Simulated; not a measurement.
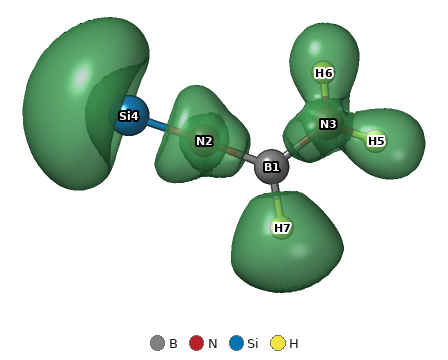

The picture shows: BH3N2Si (SMILES [NH2+]=[BH-][N+]#[Si-]). Isosurface of the ELF at 0.75 (green), seen at a tilt. Only the valence region is drawn (cores and ρ < 0.01 e/Å³ removed).

Geometry: PBE0-D3(BJ)/def2-SVP.

Level of theory: isolated molecule in a Gaussian basis; Kohn-Sham density functional theory, functional PBE0.

```xyz
7

B    -1.8585   -0.9069    1.0076
N    -1.6575   -0.9773    2.4214
N    -1.3227    0.1377    0.2443
Si   -1.4727   -1.1112    3.9766
H    -1.4527    0.2062   -0.7549
H    -0.7740    0.8845    0.6505
H    -2.5049   -1.7606    0.4334
```

> Describe the localisation domains.

At this value the surface marks out one region around a hydrogen nucleus, one region on N in which the atom's valence shell and bonds are merged, one lobe on Si, pointing away from the bonds (lone pairs) and one joined region spread over several atoms (H, N), in which their bonds and any lone pairs are merged.

Values along some short contacts:
B–N (1.40 Å): the ELF peaks at about 0.90 between the atoms, as expected for a short, strongly polar bond. Si–N (1.57 Å): the ELF peaks at about 0.85 between the atoms (a polar covalent bond).

The run behind this (7 atoms in its input) needed 14 s of wall time on one thread of Intel Xeon at 2.5 GHz (Skylake/Cascade Lake). Command: `dft run input.yaml --threads 1 --pin off --max-ram 2610MiB --events-out events.jsonl --progress --plain --runs-dir runs`. The host was shared, and the program was a development build.
